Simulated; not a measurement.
**Resistance of the fcc Pt(111) / fcc Ir(111) interface**

How much resistance does one fcc Pt(111) / fcc Ir(111) interface add to a current across the layers?

Main program and level: unnamed code; plane-wave DFT, PBE, PAW files; ballistic transport by layer matching (Landauer), zero bias; PAW set soft_1, in the first sound run; inputs show where later runs differ.

## 1. The structure

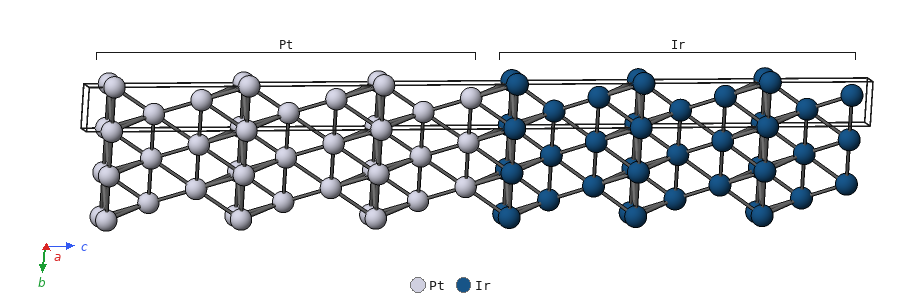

The starting structure, seen from the side, with the c axis across the page (platinum light grey, iridium blue). 1×3×1 cells are drawn. Some periodic images of atoms are drawn too.

The cell holds 18 atoms: 9 Pt and 9 Ir. Its edges and angles: a = 2.744 Å, b = 2.744 Å, c = 40.342 Å, α = 90.0°, β = 90.0°, γ = 120.0°. It derives from Pt and Ir. Regions: Pt, 9 atoms (9 Pt); Ir, 9 atoms (9 Ir). The structure's axis is c.

## 2. Transmission: PBE

Both metals share one in-plane lattice, the mean of the two, each at its own atomic volume. The two leads are named in the middle of each metal, so that only one of the cell's two interfaces is crossed. The mesh across the current, 52×52, is finer than the density's, because channels open and close sharply across the zone. Energies from -0.27 to 0.27 eV in steps of 0.036 eV cover the slope of the Fermi function at 300 K, so the program can form a conductance.

input.yaml

```yaml
crystal:
  lattice:
    - [2.7439985751, 0.0, 0.0]
    - [-1.3719992875, 2.376372474, 0.0]
    - [0.0, 0.0, 40.3420154922]
  atoms:
    - { symbol: Pt, position: [0.0, 0.0, 0.0247880526] }
    - { symbol: Pt, position: [0.3333333333, 0.6666666667, 0.0821125622] }
    - { symbol: Pt, position: [0.6666666667, 0.3333333333, 0.1394370719] }
    - { symbol: Pt, position: [0.0, 0.0, 0.1967615816] }
    - { symbol: Pt, position: [0.3333333333, 0.6666666667, 0.2540860913] }
    - { symbol: Pt, position: [0.6666666667, 0.3333333333, 0.3114106009] }
    - { symbol: Pt, position: [0.0, 0.0, 0.3687351106] }
    - { symbol: Pt, position: [0.3333333333, 0.6666666667, 0.4260596203] }
    - { symbol: Pt, position: [0.6666666667, 0.3333333333, 0.48338413] }
    - { symbol: Ir, position: [0.0, 0.0, 0.5389396855] }
    - { symbol: Ir, position: [0.3333333333, 0.6666666667, 0.5927262869] }
    - { symbol: Ir, position: [0.6666666667, 0.3333333333, 0.6465128884] }
    - { symbol: Ir, position: [0.0, 0.0, 0.7002994898] }
    - { symbol: Ir, position: [0.3333333333, 0.6666666667, 0.7540860913] }
    - { symbol: Ir, position: [0.6666666667, 0.3333333333, 0.8078726927] }
    - { symbol: Ir, position: [0.0, 0.0, 0.8616592941] }
    - { symbol: Ir, position: [0.3333333333, 0.6666666667, 0.9154458956] }
    - { symbol: Ir, position: [0.6666666667, 0.3333333333, 0.969232497] }
kpoints:
  mp_grid: { grid: [16, 16, 1] }
hamiltonian:
  xc: pbe
  pseudopotentials: { kind: paw, paw: { folder: soft_1 } }
scf:
  occupations: { method: fermi_dirac, width: 0.1 }
output:
  transmission:
    leads: [[3, 4], [12, 13]]
    kmesh: [52, 52]
    e_range: [-0.27, 0.27]
    de: 0.036
  write_potential: true
  write_density: true
  volumetric_format: npy
  elf: true
```

Run with:

```
$ dft run input.yaml --threads 4 --pin off --max-ram 15360MiB --backend cpu --events-out ev --progress --plain --runs-dir out
```

Numbers of over 12 decimals in the logs are rounded to 6 here.

The log of the run:

```text
Engine: dft, aarch64-unknown-linux-gnu
Pseudopotentials: kind: paw
Pseudopotential: Pt, paw, valence charge 18, recommended cutoff 420 eV (normal), soft_1/Pt.paw
Pseudopotential: Ir, paw, valence charge 17, recommended cutoff 420 eV (normal), soft_1/Ir.paw
Functional definition: PBE
  parameter kappa = 0.804
  parameter beta = 0.066725
  exchange = pbe_x(kappa = kappa, mu = beta*pi^2/3)
  correlation = pbe_c(beta = beta)
Crystal: 18 atoms, lattice volume = 263.061 Å³
Basis set: ecut = 420 eV, 5169 PW (Γ)
Bands: 189, of which v1, the nominal top of the filled ones, is band 158 counted from 1 (157 counted from 0)
Symmetry: 12 space group operations
Space group: P-3m1 (ITA 164), of the structure as read, at distance tolerance 6.4e-5 Å
k-points: 30 of 256
Non-local potential: Pt, projectors of the file, l = 0: 3, l = 1: 2, l = 2: 2, l = 3: 1
Non-local potential: Ir, projectors of the file, l = 0: 3, l = 1: 2, l = 2: 2, l = 3: 1
PAW form: soft (Blöchl's): semilocal exchange-correlation on the pseudo side does not see the compensation charge
PAW one-centre angular grid: Pt, 590 points (default); XC on 64 Gauss nodes
PAW one-centre angular grid: Ir, 590 points (default); XC on 64 Gauss nodes
Initial density: superposition of atomic densities (chi_scale 0.1, normalization cell, long waves of neutral atoms (reshape's long-wave potential 15.52 eV rms, cloud 2.77 Å wide))
Initial wavefunctions: pseudopotential atomic-orbital guess
Functional: x = pbe(κ = 0.804, μ = 0.219515), c = pbe(β = 0.066725)
SCF iter   1: F=—  HF=-220173.530086 eV  |F-HF|=—  |Δ(HF+E_count)|=         —  Δρ=1.92e-1  dr2=7.35e3  ethr=3.10e-3  ⟨swp⟩=5.2  Hψ=18194  notcnv=0  defer=149
preconditioner: auto → Kerker (q_TF=auto, 2.811 Å⁻¹)  [metal: Δε(μ)=0.001 eV  Ē_g=8.012 eV  σ=0.100 eV  W_gap=0.00  n_scr=114 (ndim 8)  ℏωp=29.9 eV  f_vac=0.000  D(μ)=16.78/eV (n_scr^D=204)]
SCF iter   2: F=—  HF=-220158.190101 eV  |F-HF|=—  |Δ(HF+E_count)|=    1.53e1  Δρ=8.54e-2  dr2=1.82e3  ethr=3.10e-3  ⟨swp⟩=2.0  Hψ=9252  notcnv=0  defer=287
SCF iter   3: F=—  HF=-220154.111855 eV  |F-HF|=—  |Δ(HF+E_count)|=    4.08e0  Δρ=1.98e-2  dr2=6.91e0  ethr=3.10e-3  ⟨swp⟩=2.6  Hψ=9236  notcnv=0  defer=290
SCF iter   4: F=—  HF=-220153.848073 eV  |F-HF|=—  |Δ(HF+E_count)|=   2.64e-1  Δρ=1.11e-2  dr2=3.42e1  ethr=2.19e-3  ⟨swp⟩=2.0  Hψ=6725  notcnv=0  defer=292  recentre
SCF iter   5: F=—  HF=-220153.776446 eV  |F-HF|=—  |Δ(HF+E_count)|=   7.16e-2  Δρ=2.03e-3  dr2=4.03e-1  ethr=2.19e-3  ⟨swp⟩=1.2  Hψ=5522  notcnv=0  defer=286
SCF iter   6: F=—  HF=-220153.772958 eV  |F-HF|=—  |Δ(HF+E_count)|=   3.49e-3  Δρ=1.07e-3  dr2=1.06e-1  ethr=1.28e-4  ⟨swp⟩=1.0  Hψ=5420  notcnv=0  defer=286
SCF iter   7: F=—  HF=-220153.772616 eV  |F-HF|=—  |Δ(HF+E_count)|=   3.42e-4  Δρ=4.00e-4  dr2=1.77e-2  ethr=3.35e-5  ⟨swp⟩=1.0  Hψ=5384  notcnv=0  defer=286
SCF iter   8: F=—  HF=-220153.772555 eV  |F-HF|=—  |Δ(HF+E_count)|=   6.15e-5  Δρ=4.69e-5  dr2=1.50e-4  ethr=5.63e-6  ⟨swp⟩=1.0  Hψ=5384  notcnv=0  defer=286
SCF iter   9: F=—  HF=-220153.772527 eV  |F-HF|=—  |Δ(HF+E_count)|=   2.72e-5  Δρ=1.44e-5  dr2=1.97e-5  ethr=4.78e-8  ⟨swp⟩=1.1  Hψ=5386  notcnv=0  defer=286
SCF iter  10: F=—  HF=-220153.772812 eV  |F-HF|=—  |Δ(HF+E_count)|=   2.85e-4  Δρ=3.53e-6  dr2=5.74e-7  ethr=6.24e-9  ⟨swp⟩=1.0  Hψ=5641  notcnv=0  defer=286
SCF iter  11: F=-220153.772812 eV  HF=-220153.772812 eV  |F-HF|=8.94e-8  |Δ(HF+E_count)|=   7.80e-9  Δρ=9.21e-7  dr2=9.02e-8  ethr=3.17e-11  ⟨swp⟩=9.3  Hψ=15296  notcnv=0
SCF 1 converged in 11 iterations: F = -220153.772812 eV  dr2 = 9.02e-8
  greatest PAW one-centre occupation: 1.000 electrons in one spin orbital (limit 2), on the Pt atom at site 8 (counted from 0), in its partial waves of l = 0
transmission: 1008 of 10080 steps passed
transmission: 2016 of 10080 steps passed
[...]
transmission: 10080 of 10080 steps passed
SCF converged after 11 iterations
Free energy (F): -220153.772812 eV
Harris-Foulkes:  -220153.772812 eV  (|F-HF|=8.94e-8)
Internal energy: -220153.002551 eV  (E = F + TS)
E sigma→0 (E₀):  -220153.387681 eV
Entropy (-TS):   -0.770261 eV (-42.792 meV/atom)
Fermi energy:    24.567931 eV
--- Per-component energies (eV) ---
  E_band       = -1904.291037
  E_kinetic    = 10241.644670
  E_local      = -22728.022646  (includes V_loc(G=0)·N_el)
  E_nonlocal   = 3543.764836
  E_hartree    = 8590.780908
  E_xc         = -4168.807938
  E_vxc        = -4760.542498  (∫ρ·V_xc dr)
  E_paw        = -168741.693393  (= ΣΔE_a)
  E_vpaw       = -5382.708679  (= ΣTr[D̂ρ^β])
  E_aug_tail   = 0.013530  (compensation charges beyond the density's cutoff)
  E_ewald      = -46890.682519
  E_smearing   = -0.770261  (= −TS)
  E_closure    = 0.000000  (closes the sum)
  Σ components = -220153.772812   (vs F -220153.772812, Δ=0.00e0)
--- Band table (eV; the first three rows and the last of 30) ---
  k-point 0: bands = [... 154 lower, 23.1994, 23.2868, 23.2868, 23.3742, 23.3742, 23.4107, 23.4111, 23.4526, ... 27 higher]
  k-point 1: bands = [... 154 lower, 23.1602, 23.1997, 23.2595, 23.2761, 23.3509, 23.3713, 23.4171, 23.4628, ... 27 higher]
  k-point 2: bands = [... 154 lower, 23.0926, 23.1231, 23.2410, 23.3334, 23.3367, 23.4571, 23.5051, 23.6265, ... 27 higher]
  k-point 29: bands = [... 154 lower, 24.7200, 24.9132, 24.9439, 24.9607, 25.1430, 25.1510, 25.1560, 25.3807, ... 27 higher]
--- Transmission ---
  basis      : 55 plane waves across, 40 finite elements along
  points     : 252, standing for a mesh of 52 x 52
  filling    : by the input's occupations and mesh, since the crystals that have channels conduct as metals do. If one of these is a semiconductor, that mesh has misplaced its level
  energies   : 16 from -0.270000 to 0.270000 eV about the Fermi level, 0.036000 eV apart; the leads are filled to 0.000000 eV, and channels, transmission and decay are at 0.018000 eV
  crystal 0  : Pt1, at the sites [3, 4], period 2.3126 Å, over 20.81 Å; its Hamiltonian steps by up to 2.9 meV
    offset         : up to 0.0000 Å between an atom of the period and one for which it stands
    filled         : 9.9 meV over the level at which it is neutral
    channels       : 1.515533e0 a spin
    conductance    : 1.8397e15 S/m² at 300 K; may be off by some 0.0 % by where its bands' edges are placed, 1.7 % from the k-mesh, 1.8 % from the distance to neutral
    slowest decay  : 0.0800 /Å at (0.3654, 0.2692)
  crystal 1  : Ir1, at the sites [12, 13], period 2.1699 Å, over 19.53 Å; its Hamiltonian steps by up to 2.1 meV
    offset         : up to 0.0000 Å between an atom of the period and one for which it stands
    filled         : 6.7 meV under the level at which it is neutral
    channels       : 1.605030e0 a spin
    conductance    : 1.8994e15 S/m² at 300 K; may be off by some 0.0 % by where its bands' edges are placed, 1.4 % from the k-mesh, 0.1 % from the distance to neutral
    slowest decay  : 0.0232 /Å at (0.3846, 0.2308)
  junction   : crystal 0 to crystal 1, 10.71 to 28.64 Å
    transmission   : 9.184416e-1 a spin
    conductance    : 1.1103e15 S/m² at 300 K (1.1219e15 on every other point, 1.1113e15 on every other energy)
    error estimate : 0.1 % from the energy spacing and 0.1 % from band edges of the leads and from resonances (wavevectors taken as independent; lower de), 1.6 % from the k-mesh, 1.3 % from the steps of its leads' Hamiltonians or their offsets (lay more layers), 1.0 % from the distance to neutral
    resistance     : 3.6564e-4 Ω µm² beyond half of each lead's own
```

It took 4.7 min on 4 threads of Arm Neoverse V1, shared host; peak memory 1.8 GiB.

The column dr2 measures how far the density is from self-consistency, as an energy; F and HF (Harris–Foulkes) agree once it is small.

This step gave:

- free energy: -220153.7728 eV
- energy at zero smearing: -220153.3877 eV
- Fermi energy: 24.57 eV
- cell area: 6.521 Å²
- step of the lead's potential: 2.9 meV
- ballistic conductance of the lead: 1.84e15 S/m²
- estimated errors of the lead's conductance: 0, 1.7, 1.8 % (band edges, k-mesh, distance from neutral)
- lead conductance per cell: 1.548 G₀
- step of the upper lead's potential: 2.1 meV
- ballistic conductance of the upper lead: 1.90e15 S/m²
- conductance of the junction: 1.11e15 S/m²
- junction conductance per cell: 0.9344 G₀
- estimated errors of the junction's conductance: 0.1, 0.1, 1.6, 1.3, 1 % (energy step, band edges, k-mesh, leads' steps, distance from neutral)
- area resistance that the stack adds (contact term taken off, spin by spin): 0.3656 fΩ m²

Per spin. The transmission, zone mean by energy, zero at the Fermi level:

```csv
energy (eV),"transmission, zone mean"
-0.270,1.14
-0.234,1.13
-0.198,1.11
-0.162,1.09
-0.126,1.04
-0.090,1.02
-0.054,0.987
-0.018,0.946
0.018,0.918
0.054,0.886
0.090,0.846
0.126,0.827
0.162,0.793
0.198,0.775
0.234,0.757
0.270,0.741
```

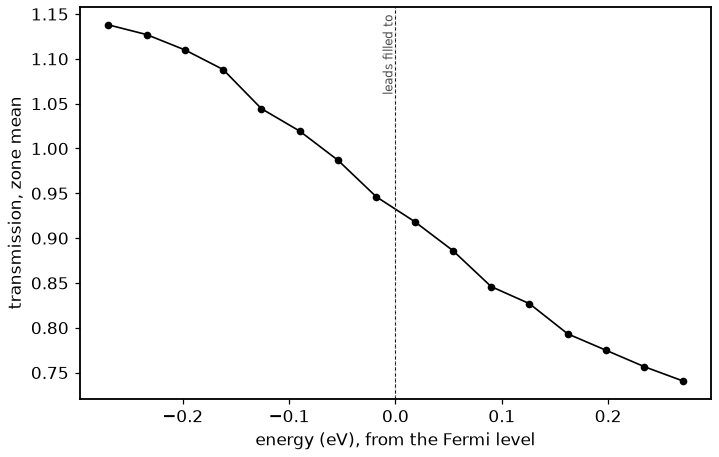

Transmission, zone mean, plotted against energy.

Per spin. The open channels, zone mean by energy, zero at the Fermi level:

```csv
energy (eV),lead,upper lead
-0.270,1.87,1.51
-0.234,1.88,1.52
-0.198,1.84,1.55
-0.162,1.86,1.56
-0.126,1.82,1.56
-0.090,1.78,1.56
-0.054,1.72,1.57
-0.018,1.58,1.60
0.018,1.52,1.61
0.054,1.39,1.60
0.090,1.27,1.60
0.126,1.20,1.62
0.162,1.14,1.65
0.198,1.06,1.66
0.234,1.02,1.69
0.270,0.989,1.71
```

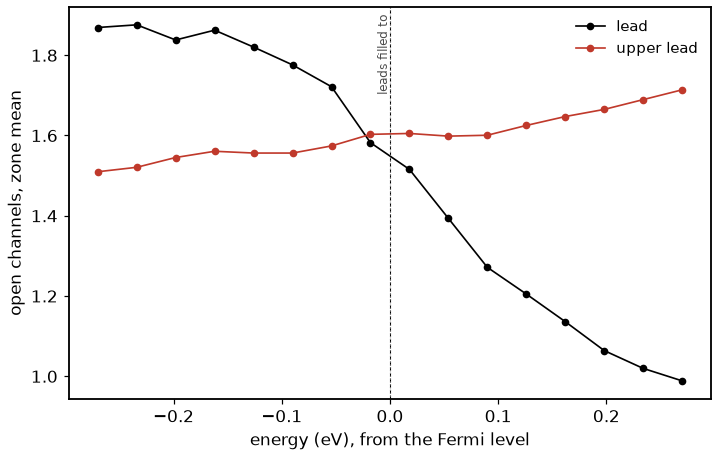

Open channels, zone mean, plotted against energy.

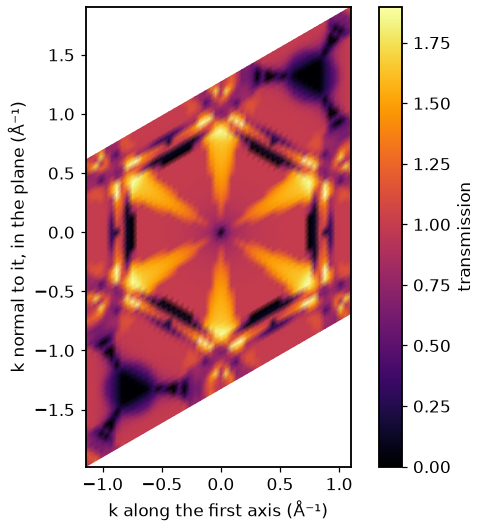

Transmission over k1 and k2. At -0.0180 eV from the Fermi level (the log's summary may quote the solved energy on the other side of it).

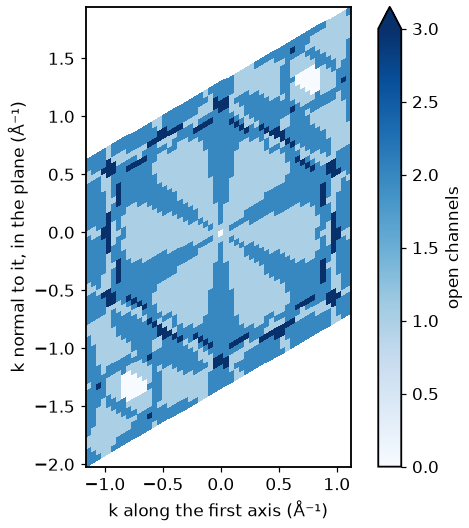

Open channels over k1 and k2. At -0.0180 eV from the Fermi level (the log's summary may quote the solved energy on the other side of it).

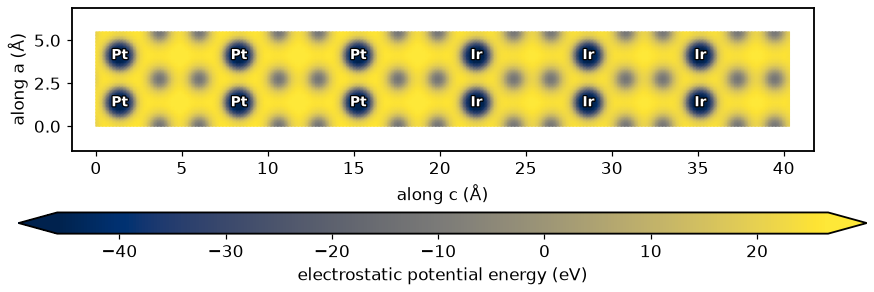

Electrostatic potential energy in the ca plane at fractional y = 0.000, with atoms of Pt and Ir within 0.2 Å of it. With pseudopotentials it is smooth inside the atoms' cores, unlike the true potential. The map starts off the cell's origin, so that atoms lie inside it.

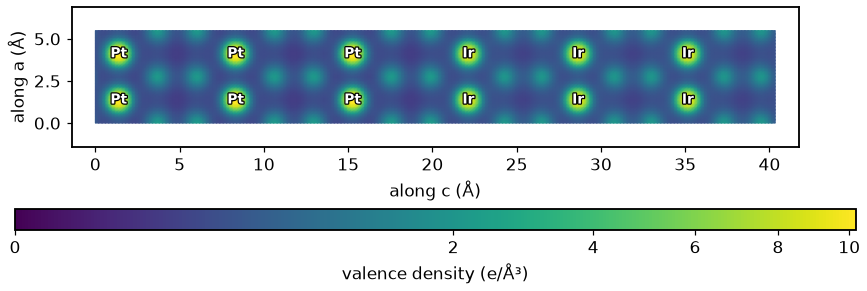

Valence density in the ca plane at fractional y = 0.000, with atoms of Pt and Ir within 0.2 Å of it. It is the smooth field of the valence electrons, not physical close to the nuclei. The map starts off the cell's origin, so that atoms lie inside it. The colour scale is stretched toward low values.

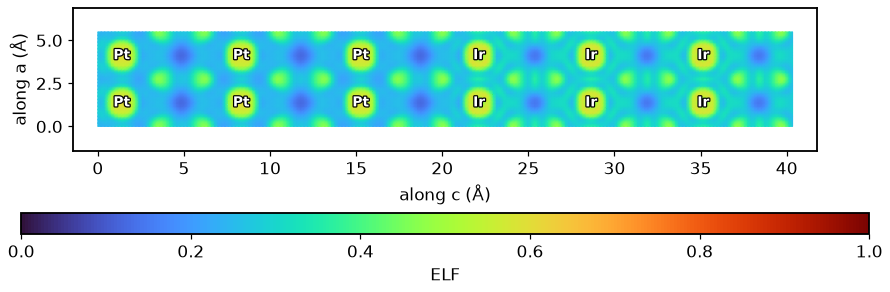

ELF in the ca plane at fractional y = 0.000, with atoms of Pt and Ir within 0.2 Å of it. It is the smooth field of the valence electrons, not physical close to the nuclei. The map starts off the cell's origin, so that atoms lie inside it.

The larger of the two leads' potential steps is 2.9 meV from period to period, small in itself. The program estimates the junction's conductance to 1.6 % from the k-mesh, 1 % from the leads' distance from neutral and 1.3 % from their steps.

## 3. Resistance: PBE

This step: plane-wave DFT, PBE, PAW files; ballistic transport by layer matching (Landauer), zero bias; specific resistance of one interface, 1/T less the mean of the leads' 1/N; PAW set soft_1.

Numbers from this step:

- area resistance: 0.3660 fΩ m²
- T over the leads' mean channel count: 0.5936
- twice the interface resistance (2AR, or 2AR* for magnets): 0.7320 fΩ m²

Twice the interface resistance is 0.732 fΩ m² here.

By hand, with T and the leads' channels N averaged over the energies near the Fermi level: RA = A (h/2e²)(1/T − ½[1/N₁ + 1/N₂]) = 6.521×10⁻²⁰ m² × 12 906 Ω × (1/0.9343 − ½[1/1.553 + 1/1.595]) = 0.366 fΩ m².

## 4. Transmission: PBE, coarse mesh, least span asked of the mesh across the current 40 Å

The same cell on a mesh a third as fine shows what a quick run would give. To save time only the energies from -0.06 to 0.06 eV are solved. The mesh is 18×18 and the cutoff, the files' own for this level, 420 eV.

This step: plane-wave DFT, PBE, PAW files; ballistic transport by layer matching (Landauer), zero bias; PAW set soft_1.

Changes to input.yaml since step 2:

```diff
@@ -34,5 +34,5 @@
     leads: [[3, 4], [12, 13]]
-    kmesh: [52, 52]
-    e_range: [-0.27, 0.27]
-    de: 0.036
+    kmesh: [18, 18]
+    e_range: [-0.06, 0.06]
+    de: 0.04
   write_potential: true
@@ -40,2 +40 @@
   volumetric_format: npy
-  elf: true
```

The log of the run:

```text
[...]
Crystal: 18 atoms, lattice volume = 263.061 Å³
Basis set: ecut = 420 eV, 5169 PW (Γ)
Bands: 189, of which v1, the nominal top of the filled ones, is band 158 counted from 1 (157 counted from 0)
Symmetry: 12 space group operations
[...]
k-points: 30 of 256
[...]
SCF iter   1: F=—  HF=-220173.530086 eV  |F-HF|=—  |Δ(HF+E_count)|=         —  Δρ=1.92e-1  dr2=7.35e3  ethr=3.10e-3  ⟨swp⟩=5.2  Hψ=18194  notcnv=0  defer=149
[...]
SCF iter  11: F=-220153.772812 eV  HF=-220153.772812 eV  |F-HF|=8.94e-8  |Δ(HF+E_count)|=   7.80e-9  Δρ=9.21e-7  dr2=9.02e-8  ethr=3.17e-11  ⟨swp⟩=9.3  Hψ=15296  notcnv=0
SCF 1 converged in 11 iterations: F = -220153.772812 eV  dr2 = 9.02e-8
[...]
transmission: 148 of 1480 steps passed
transmission: 296 of 1480 steps passed
[...]
transmission: 1480 of 1480 steps passed
SCF converged after 11 iterations
Free energy (F): -220153.772812 eV
[...]
Internal energy: -220153.002551 eV  (E = F + TS)
E sigma→0 (E₀):  -220153.387681 eV
Entropy (-TS):   -0.770261 eV (-42.792 meV/atom)
Fermi energy:    24.567931 eV
[...]
--- Band table (eV; the first three rows and the last of 30) ---
  k-point 0: bands = [... 154 lower, 23.1994, 23.2868, 23.2868, 23.3742, 23.3742, 23.4107, 23.4111, 23.4526, ... 27 higher]
  k-point 1: bands = [... 154 lower, 23.1602, 23.1997, 23.2595, 23.2761, 23.3509, 23.3713, 23.4171, 23.4628, ... 27 higher]
  k-point 2: bands = [... 154 lower, 23.0926, 23.1231, 23.2410, 23.3334, 23.3367, 23.4571, 23.5051, 23.6265, ... 27 higher]
  k-point 29: bands = [... 154 lower, 24.7200, 24.9132, 24.9439, 24.9607, 25.1430, 25.1510, 25.1560, 25.3807, ... 27 higher]
--- Transmission ---
  basis      : 55 plane waves across, 40 finite elements along
  points     : 37, standing for a mesh of 18 x 18
[...]
channels       : 1.592593e0 a spin
    conductance    : none, the energies end too early or step too widely for 300 K: set another output.transmission.e_range or a lower de, or, where they end at an eighth of basis.ecutwfc, a higher one
    slowest decay  : 0.0200 /Å at (0.0000, 0.0000)
[...]
channels       : 1.561728e0 a spin
[...]
slowest decay  : 0.0946 /Å at (0.3333, 0.3333)
  junction   : crystal 0 to crystal 1, 10.71 to 28.64 Å
    transmission   : 9.299991e-1 a spin
[...]
```

It took 46 s on 4 threads; peak memory 1.8 GiB; 2.9 min of CPU time.

The run finished; it serves as a test, and its numbers are not taken as the result.

## 5. Resistance: PBE, coarse mesh

This step: plane-wave DFT, PBE, PAW files; ballistic transport by layer matching (Landauer), zero bias; specific resistance of one interface, 1/T less the mean of the leads' 1/N; PAW set soft_1.

Numbers from this step:

* area resistance: 0.3703 fΩ m²
* T over the leads' mean channel count: 0.5911
* twice the interface resistance (2AR, or 2AR* for magnets): 0.7406 fΩ m²

Twice the interface resistance is 0.741 fΩ m² here, against 0.732 in the first run; 59.1 % of the two leads' mean channel count pass, 59.4 % before.

[end of part 1 of 3]

[Logs are printed without paths, hosts, clocks, repeated set-up lines and the standing remarks that a program may print on its own settings, such as how far it seeks lower states.]

[Hosts, paths, dates, database ids (printed as entryN), source tags and the programs' standing remarks are cut or masked in the printed files.]
